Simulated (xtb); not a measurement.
**C3H5O (SMILES [CH2]OC=C) at GFN2-xTB**

What is the energy change on altering one bond length of C3H5O at GFN2-xTB? 

Program for the calculation: xtb 6.7.1.

4 further runs of the same task are left out: 4 set aside as unsound or not needed.

**1. The system as given**

C3H5O: 9 atoms, total charge 0, spin state doublet. SMILES: `[CH2]OC=C`. The coordinates come from a PBE0-D4/def2-TZVP relaxation.

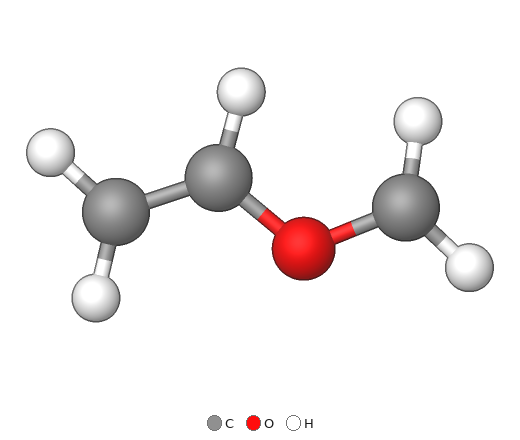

The structure, seen from a chosen angle (carbon grey, oxygen red, hydrogen white).

**2. Energy and forces at GFN2-xTB**

File coord:

```
$coord
     -0.265317547897      3.408687983600     -0.268530082309  c
      0.479045572593      1.096230124895     -1.051632588354  o
     -0.018330343409     -0.910847992070      0.456935776935  c
      0.694852296025     -3.230297837435     -0.152500898257  c
     -0.010015548461      4.876060319372     -1.659557482646  h
     -1.645951454549      3.534354770888      1.238337529467  h
     -1.037270669807     -0.467329270620      2.185468263130  h
      0.253034328087     -4.779873259628      1.100954440207  h
      1.716816184223     -3.614290185959     -1.881978247515  h
$end
```

Command:

```bash
$ xtb --chrg 0 --uhf 1 --gfn 2 --grad --json --parallel 1 -- coord > xtb.out 2> xtb.err
```

Output:

```text
* xtb version 6.7.1
   ID    Z sym.   atoms
    1    6 c      1, 3, 4
    2    8 o      2
    3    1 h      5-9

           -------------------------------------------------
          |                Calculation Setup                |
           -------------------------------------------------

          program call               : xtb --chrg 0 --uhf 1 --gfn 2 --grad --json --parallel 1 -- coord
          coordinate file            : coord
          omp threads                :                     1

           -------------------------------------------------
          |                 G F N 2 - x T B                 |
           -------------------------------------------------

      * Hamiltonian:
        H0-scaling (s, p, d)           1.850000    2.230000    2.230000
        zeta-weighting                 0.500000
      * Dispersion:
        s8                             2.700000
        a1                             0.520000
        a2                             5.000000
        s9                             5.000000
      * Repulsion:
        kExp                           1.500000    1.000000
        rExp                           1.000000
      * Coulomb:
        alpha                          2.000000
        third order                    shell-resolved
        anisotropic                    true
        a3                             3.000000
        a5                             4.000000
        cn-shift                       1.200000
        cn-exp                         4.000000
        max-rad                        5.000000

          ...................................................
          :                      SETUP                      :
          :.................................................:
          :  # basis functions                  21          :
          :  # atomic orbitals                  21          :
          :  # shells                           13          :
          :  # electrons                        23          :
          :  max. iterations                   250          :
          :  Hamiltonian                  GFN2-xTB          :
          :  restarted?                      false          :
          :  GBSA solvation                  false          :
          :  PC potential                    false          :
          :  electronic temp.          300.0000000     K    :
          :  accuracy                    1.0000000          :
          :  -> integral cutoff          0.2500000E+02      :
          :  -> integral neglect         0.1000000E-07      :
          :  -> SCF convergence          0.1000000E-05 Eh   :
          :  -> wf. convergence          0.1000000E-03 e    :
          :  Broyden damping             0.4000000          :
          :  net charge                          0          :
          :  unpaired electrons                  1          :
          ...................................................

 iter      E             dE          RMSdq      gap      omega  full diag
   1    -13.0628994 -0.130629E+02  0.416E+00    3.12       0.0  T
   2    -13.0775680 -0.146686E-01  0.276E+00    2.88       1.0  T
   3    -13.0743114  0.325655E-02  0.156E+00    2.83       1.0  T
   4    -13.0839788 -0.966744E-02  0.451E-01    3.00       1.0  T
   5    -13.0846962 -0.717317E-03  0.129E-01    2.83       1.0  T
   6    -13.0847938 -0.976138E-04  0.497E-02    2.90       1.0  T
   7    -13.0847950 -0.117210E-05  0.208E-02    2.89       1.6  T
   8    -13.0847952 -0.275584E-06  0.214E-03    2.89      15.6  T
   9    -13.0847952 -0.523085E-08  0.628E-04    2.89      53.1  T
  10    -13.0847952 -0.209233E-08  0.215E-04    2.89     154.9  T

   *** convergence criteria satisfied after 10 iterations ***

         #    Occupation            Energy/Eh            Energy/eV
      -------------------------------------------------------------
         1        2.0000           -0.7288495             -19.8330
       ...           ...                  ...                  ...
         6        2.0000           -0.5386035             -14.6561
         7        2.0000           -0.5239819             -14.2583
         8        2.0000           -0.4794436             -13.0463
         9        2.0000           -0.4677416             -12.7279
        10        2.0000           -0.4508216             -12.2675
        11        2.0000           -0.4119785             -11.2105
        12        1.0000           -0.3005823              -8.1793 (HOMO)
        13                         -0.1944125              -5.2902 (LUMO)
        14                          0.0594450               1.6176
        15                          0.1119748               3.0470
        16                          0.1390911               3.7849
        17                          0.1860010               5.0613
       ...                                ...                  ...
        21                          0.5879940              16.0001
      -------------------------------------------------------------
                  HL-Gap            0.1061699 Eh            2.8890 eV
             Fermi-level           -0.3018889 Eh           -8.2148 eV

 SCC (total)                   0 d,  0 h,  0 min,  0.003 sec
 SCC setup                      ...        0 min,  0.000 sec (  2.703%)
 Dispersion                     ...        0 min,  0.000 sec (  1.177%)
 classical contributions        ...        0 min,  0.000 sec (  0.510%)
 integral evaluation            ...        0 min,  0.000 sec ( 14.235%)
 iterations                     ...        0 min,  0.002 sec ( 50.555%)
 molecular gradient             ...        0 min,  0.001 sec ( 27.498%)
 printout                       ...        0 min,  0.000 sec (  3.093%)

         :::::::::::::::::::::::::::::::::::::::::::::::::::::
         ::                     SUMMARY                     ::
         :::::::::::::::::::::::::::::::::::::::::::::::::::::
         :: total energy             -12.921471298844 Eh    ::
         :: gradient norm              0.026656218780 Eh/a0 ::
         :: HOMO-LUMO gap              2.889029315884 eV    ::
         ::.................................................::
         :: SCC energy               -13.084795565679 Eh    ::
         :: -> isotropic ES            0.008061150004 Eh    ::
         :: -> anisotropic ES          0.002635575273 Eh    ::
         :: -> anisotropic XC          0.006906090152 Eh    ::
         :: -> dispersion             -0.003538099666 Eh    ::
         :: repulsion energy           0.163324266835 Eh    ::
         :: add. restraining           0.000000000000 Eh    ::
         :: total charge              -0.000000000000 e     ::
         :::::::::::::::::::::::::::::::::::::::::::::::::::::

           -------------------------------------------------
          |                Property Printout                |
           -------------------------------------------------

    * Orbital Energies and Occupations

         #    Occupation            Energy/Eh            Energy/eV
      -------------------------------------------------------------
         1        2.0000           -0.7288495             -19.8330
         2        2.0000           -0.6641677             -18.0729
         3        2.0000           -0.6087167             -16.5640
         4        2.0000           -0.5958302             -16.2134
         5        2.0000           -0.5539776             -15.0745
         6        2.0000           -0.5386035             -14.6561
         7        2.0000           -0.5239819             -14.2583
         8        2.0000           -0.4794436             -13.0463
         9        2.0000           -0.4677416             -12.7279
        10        2.0000           -0.4508216             -12.2675
        11        2.0000           -0.4119785             -11.2105
        12        1.0000           -0.3005823              -8.1793 (HOMO)
        13                         -0.1944125              -5.2902 (LUMO)
        14                          0.0594450               1.6176
        15                          0.1119748               3.0470
        16                          0.1390911               3.7849
        17                          0.1860010               5.0613
        18                          0.2324942               6.3265
        19                          0.3089908               8.4081
        20                          0.4536152              12.3435
        21                          0.5879940              16.0001
      -------------------------------------------------------------
                  HL-Gap            0.1061699 Eh            2.8890 eV
             Fermi-level           -0.3018889 Eh           -8.2148 eV

     #   Z          covCN         q      C6AA      α(0)
     1   6 c        2.748    -0.017    28.411     8.728
     2   8 o        1.709    -0.174    16.927     5.555
     3   6 c        2.802     0.094    25.895     8.337
     4   6 c        2.833    -0.123    31.108     9.140
     5   1 h        0.926     0.051     2.309     2.376
     6   1 h        0.925     0.030     2.587     2.515
     7   1 h        0.925     0.031     2.578     2.511
     8   1 h        0.926     0.049     2.331     2.388
     9   1 h        0.925     0.059     2.214     2.327

 Mol. C6AA /au·bohr⁶  :        772.764413
 Mol. C8AA /au·bohr⁸  :      17209.288838
 Mol. α(0) /au        :         43.875710

Wiberg/Mayer (AO) data.
largest (>0.10) Wiberg bond orders for each atom

 ---------------------------------------------------------------------------
     #   Z sym  total        # sym  WBO       # sym  WBO       # sym  WBO
 ---------------------------------------------------------------------------
     1   6 c    3.364 --     2 o    1.228     5 h    0.977     6 h    0.974
                             4 c    0.120
     2   8 o    2.444 --     1 c    1.228     3 c    1.084
     3   6 c    3.921 --     4 c    1.800     2 o    1.084     7 h    0.956
     4   6 c    3.961 --     3 c    1.800     8 h    0.977     9 h    0.974
                             1 c    0.120
     5   1 h    0.997 --     1 c    0.977
     6   1 h    0.999 --     1 c    0.974
     7   1 h    0.999 --     3 c    0.956
     8   1 h    0.997 --     4 c    0.977
     9   1 h    0.997 --     4 c    0.974
 ---------------------------------------------------------------------------

Topologies differ in total number of bonds
Writing topology from bond orders to xtbtopo.mol

molecular dipole:
                 x           y           z       tot (Debye)
 q only:       -0.134      -0.046       0.212
   full:       -0.281      -0.017       0.269       0.989
molecular quadrupole (traceless):
                xx          xy          yy          xz          yz          zz
 q only:       -0.958      -0.577       1.566      -0.311      -0.082      -0.608
  q+dip:       -1.157      -1.236       0.738      -1.546      -0.271       0.419
   full:       -0.758      -1.022       0.747      -0.748      -0.306       0.010

           -------------------------------------------------
          | TOTAL ENERGY              -12.921471298844 Eh   |
          | GRADIENT NORM               0.026656218780 Eh/α |
          | HOMO-LUMO GAP               2.889029315884 eV   |
           -------------------------------------------------

------------------------------------------------------------------------
------------------------------------------------------------------------
 total:
 * wall-time:     0 d,  0 h,  0 min,  0.011 sec
 *  cpu-time:     0 d,  0 h,  0 min,  0.011 sec
 * ratio c/w:     1.000 speedup
 SCF:
 * wall-time:     0 d,  0 h,  0 min,  0.003 sec
 *  cpu-time:     0 d,  0 h,  0 min,  0.003 sec
 * ratio c/w:     1.000 speedup
```

Standard error:

```text
normal termination of xtb
```

Run time: 0.034 s. Hardware: 1 thread of Intel Xeon Platinum 8375C at 2.90GHz (Ice Lake), shared host.

(Continued in part 2 of 2.)
